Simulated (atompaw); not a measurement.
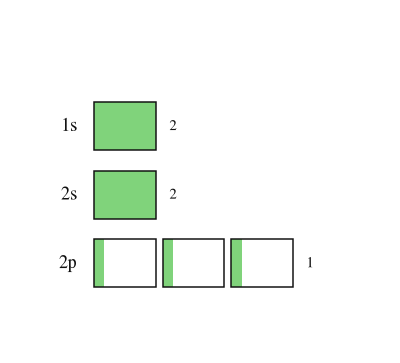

*The valence shells of the reference configuration: a box for each of the 2l + 1 orbitals, shaded by the share of the shell that is filled, with the electron count at the right.*

Pseudopotential generation for N

System: nitrogen (N, Z = 7), core none, reference valence 1s2 2s2 2p1 (an ion of charge +2), valence charge 7.
Method: PAW (atompaw) potential, PBE, scalar-relativistic, made with atompaw 4.2.0.5.

### The input
```
N 7
GGA-PBE scalarrelativistic loggrid 1500 logderivrange -33 5 381
2 2 0 0 0 0
2 1 1
0 0 0
v
v
v
1
2.20 2.00 2.15 1.40
n
y
-2.3
n
custom rrkj gramschmidtortho besselshape
bessel
0.40
0.45
2.20
2.20
```

The lines that ask for output files, and the closing END, are left off the end of the input.

Command:
```bash
atompaw < N.input > N.log
```

### Output
```
 Completed calculations for N (AE)

 Exchange-correlation type: GGA, Perdew-Burke-Ernzerhof

 Radial integration grid is logarithmic
 r0 =   1.0695298E-03 h =   7.4867086E-03   n =      1500 rmax =   8.0000000E+01

 Scalar relativistic calculation

 AEatom converged in  19 iterations
   nz     =   7.00
   delta  =       1.297599051922E-18

 All Electron Orbital energies:
  n  l      occupancy      energy
  1  0      2.0000000E+00 -3.1153640E+01
  2  0      2.0000000E+00 -3.6131854E+00
  2  1      1.0000000E+00 -2.7570445E+00

 Total energy
   Total                    :     -105.78644864564610

 ---
 Completed calculations for N (SC)

 Exchange-correlation type: GGA, Perdew-Burke-Ernzerhof

 Radial integration grid is logarithmic
 r0 =   1.0695298E-03 h =   7.4867086E-03   n =      1500 rmax =   8.0000000E+01

 Scalar relativistic calculation

 SCatom converged in   1 iterations
   nz     =   7.00
   delta  =       1.671230524773E-20

 Valence Electron Orbital energies:
  n  l      occupancy      energy
   1  0      2.0000000E+00 -3.1153640E+01
   2  0      2.0000000E+00 -3.6131854E+00
   2  1      1.0000000E+00 -2.7570445E+00

 Total energy
   Total                    :     -105.78644864567407
   Valence                  :     -105.78644864567416

 PAW parameters:
       lmax =            1
         rc =    2.2153799686410895
        irc =         1021
   rc_shape =    2.0098244292490062
    rc_vloc =    2.1499883456531297
    rc_core =    1.4027789322566941
   Vloc: truncated form - Vps(r)=A.sin(qr)/r for r<rc
   Projector type: RRKJ pseudization + Gram-Schmidt ortho.
   Bessel compensation charge shape zeroed at   2.0098E+00

 Number of basis functions     4
 No.   n  nodes  l      Energy         Cp coeff         Occ
  1    1    0    0   -0.3115364E+02  0.1000000E+01  0.2000000E+01
  2    2    1    0   -0.3613185E+01  0.6361576E+00  0.2000000E+01
  3    2    0    1   -0.2757044E+01  0.1000000E+01  0.1000000E+01
  4  999    1    1   -0.2300000E+01  0.1633356E+00  0.0000000E+00

 Eigenvalues of overlap operator (in the basis of projectors):
    1        5.83198891E-02
    2        1.85986815E+00
    3        4.12978491E+00
    4        4.41291105E+00

 Orbital leakage outside PAW augmentation regions
   orb  is_core?  %out_of_sphere
   1 0    F           0.00
   2 0    F           3.53
   2 1    F           4.65

 Summary of PAW energies
   Total valence energy     :   -105.78644811644926
   Smooth energy            :     64.07199495317664
   One center               :   -169.85844306962591
   Smooth kinetic           :     61.52396732992372
   Vloc energy              :      2.70835351577705
   Smooth exch-corr         :     -7.41821420176265
   One-center xc            :     -4.00723346510164
```

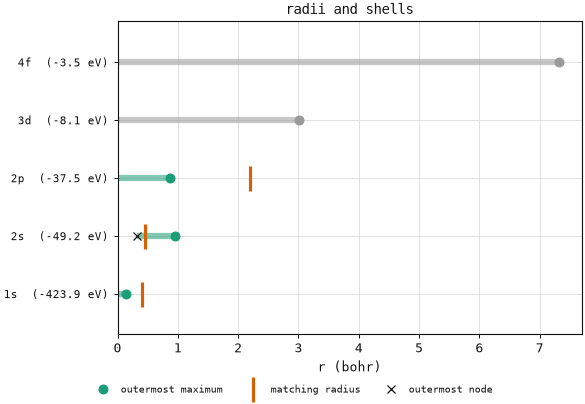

*Outer shells of the all-electron reference atom: each bar runs from the outermost node (or the nucleus) to the outermost maximum of u(r); the tick is the radius chosen for the pseudo-wave. Shells without a tick have no pseudo-wave of their own. Levels, nodes and maxima are from ld1.x, scalar-relativistic.*

- Radii against the shells: 1s: 0.40 bohr, outside the maximum; 2s: 0.45 bohr, between node and maximum; 2p: 2.20 bohr, outside the maximum. In the spherical-Bessel test 2s stands at −3.593 Ry at the top cutoff of 400 Ry, still falling, against −3.613 Ry all-electron. So the potential is too hard for plane waves up to 400 Ry. No cutoff can be given, and the search for ghost states has no verdict.

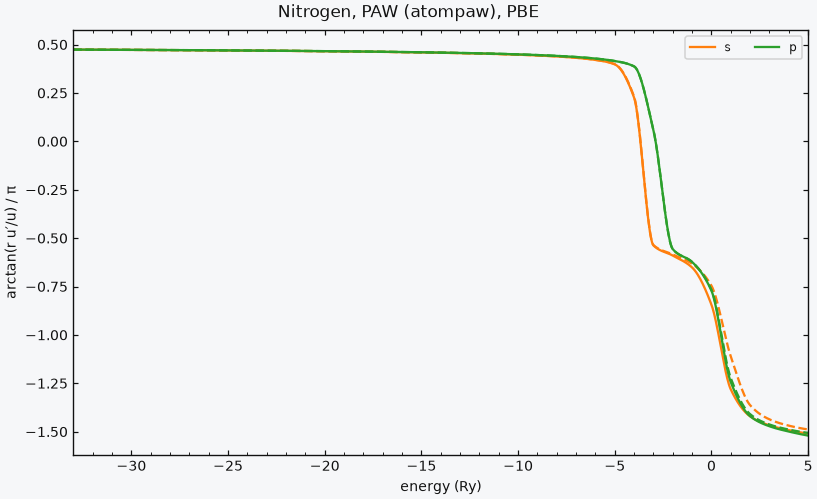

*Unwrapped phase arctan(r u′/u) in units of π against energy, all-electron (solid) and pseudo (dashed); the pseudo phase is matched to the all-electron one at the reference energy. Here u = r R(r). A near-vertical step is a level narrower than the spacing of the points behind the curves.*

- First channel to depart above its reference energy: the s channel: its phase error passes 0.05 rad 2.4 Ry above its reference energy, against 3.2 Ry for p.
- Range over which the phases agree within 0.05 rad: s: up to about -1.2 Ry; p: up to about 0.4 Ry.

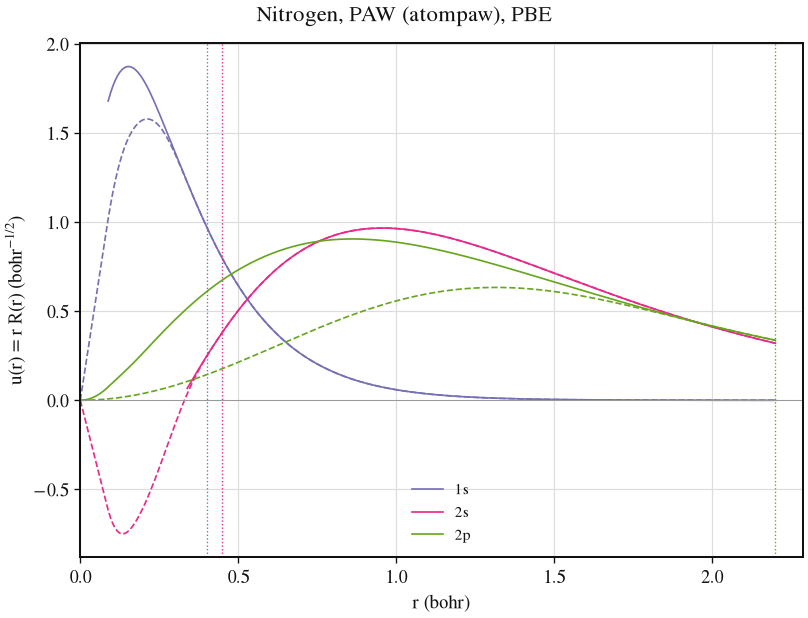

*All-electron valence functions (solid) with their pseudo partners (dashed). Dotted lines mark the matching radii. The innermost oscillations of some all-electron curves aren't drawn.*

Pseudo-waves: 1s has no node; 2s has a node at about 0.3 bohr; 2p has no node. A node in 2s is allowed, since a lower shell of the same l is also in the valence.

### Results in brief

- outcome: generated; 2s isn't converged at 400 Ry in the Bessel test
- lowest eigenvalue of the overlap operator S in a Bessel basis (separate test): 0.35 (p channel)
- overlap eigenvalues printed by atompaw (projector basis): 0.0583, 1.86, 4.13, 4.41
- share of each valence orbital outside the PAW sphere: 1s 0 %, 2s 4 %, 2p 5 %
- range over which the phases arctan(r u′/u) at the test radius agree within 0.05 rad (a looser test near the poles than one of phase shifts): s: up to about -1.2 Ry; p: up to about 0.4 Ry
- valence energy, all-electron and PAW: −105.7864 and −105.7864 Ry
- hardware: 1 CPU thread, shared host
- wall time: 0.63 s

### Remarks

In the spherical-Bessel test 2s stands at −3.593 Ry at the top cutoff of 400 Ry, still falling, against −3.613 Ry all-electron. So the potential is too hard for plane waves up to 400 Ry. No cutoff can be given, and the search for ghost states has no verdict.
